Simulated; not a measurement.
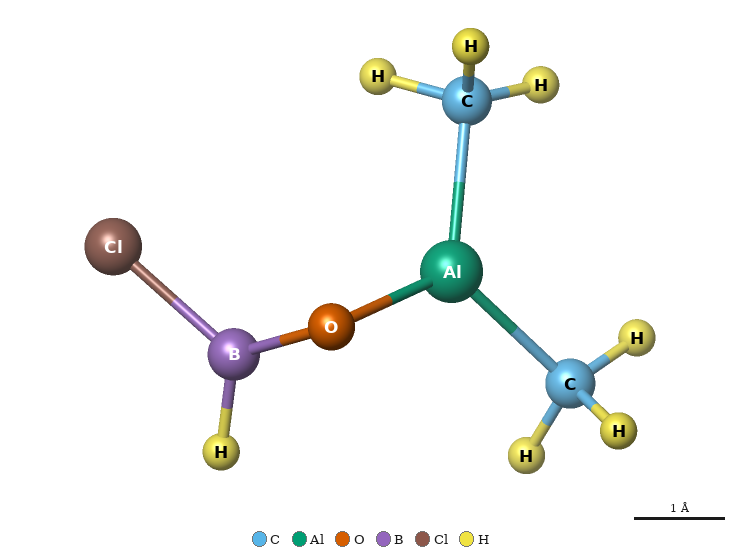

The picture shows the input geometry.

The calculation was set up as follows.

```yaml
crystal:
  periodic: [false, false, false]
  atoms:
    - {symbol: C, position_ang: [-0.136300, -0.601100, -1.902300]}
    - {symbol: Al, position_ang: [0.425000, -0.090600, -0.080800]}
    - {symbol: C, position_ang: [0.543300, -1.499900, 1.298800]}
    - {symbol: O, position_ang: [0.899000, 1.668000, 0.332600]}
    - {symbol: B, position_ang: [-0.433700, 2.231200, 0.775300]}
    - {symbol: Cl, position_ang: [-1.510300, 3.182200, -0.387700]}
    - {symbol: H, position_ang: [-0.358900, -1.643600, -1.965400]}
    - {symbol: H, position_ang: [0.641600, -0.269200, -2.653500]}
    - {symbol: H, position_ang: [-1.109500, 0.021700, -2.102900]}
    - {symbol: H, position_ang: [-0.097000, -1.255200, 2.181500]}
    - {symbol: H, position_ang: [0.275900, -2.479500, 0.898800]}
    - {symbol: H, position_ang: [1.641700, -1.544900, 1.693900]}
    - {symbol: H, position_ang: [-0.760400, 2.246100, 1.926500]}
basis:
  gaussian: {orbitals: def2-SVP}
hamiltonian: {xc: pbe, dispersion: d4}
relax: {f_tol: 0.03, max_steps: 200}
```

Command:

```sh
dft run in.yaml --threads 2 --pin off --events-out ev --progress --plain --max-ram 20480MiB --backend cpu
```

What the program printed (its end):

```
1407 factors; their error is unknown
mean field -24010.40701819 eV, -882.3661830801 hartree, gradient 2.3e-5 eV, S^2 0.000000; 1 other end points of the search recorded, 0 dependent functions left out
the calculation of the forces begins
reference -24010.40706113 eV, -882.3661846582 hartree; 31, 31 occupied and 96, 96 virtual orbitals, 1407 factors
Total energy: -24010.67885781 eV, -882.3761730017 hartree
Atom 0 at    -0.158217    -0.444995    -1.830480 Å, force    -0.002143    -0.004687    -0.008345 eV/Å
Atom 1 at     0.092820    -0.334081     0.103898 Å, force     0.000017     0.005683     0.007524 eV/Å
Atom 2 at     0.723913    -1.745389     1.296994 Å, force    -0.003260    -0.000240    -0.004234 eV/Å
Atom 3 at    -0.212752     1.195816     0.927449 Å, force    -0.001398     0.003785    -0.002779 eV/Å
Atom 4 at    -0.634519     2.452458     0.761696 Å, force     0.009092    -0.010851     0.018591 eV/Å
Atom 5 at    -1.147360     3.058179    -0.852081 Å, force    -0.011844     0.014259    -0.017699 eV/Å
Atom 6 at    -0.407152    -1.471437    -2.170931 Å, force     0.001599     0.004853     0.004408 eV/Å
Atom 7 at     0.780289    -0.151081    -2.350589 Å, force     0.003277     0.005061     0.003090 eV/Å
Atom 8 at    -0.943494     0.255782    -2.178723 Å, force    -0.001665    -0.000774     0.004742 eV/Å
Atom 9 at     0.355338    -1.610125     2.334232 Å, force    -0.001841    -0.001484     0.000218 eV/Å
Atom 10 at     0.432863    -2.756892     0.946327 Å, force     0.001144    -0.006116     0.003189 eV/Å
Atom 11 at     1.835098    -1.732364     1.347093 Å, force     0.003460    -0.001499     0.001416 eV/Å
Atom 12 at    -0.696428     3.249329     1.679913 Å, force     0.003562    -0.007990    -0.010120 eV/Å
Dipole moment:     0.162478    -0.508842    -0.037555 e Å
```

The run behind this (13 atoms in its input) took 39 s of wall time on 2 threads of AMD EPYC 7R13. The host was shared, so the time is rough. The program was a development build.
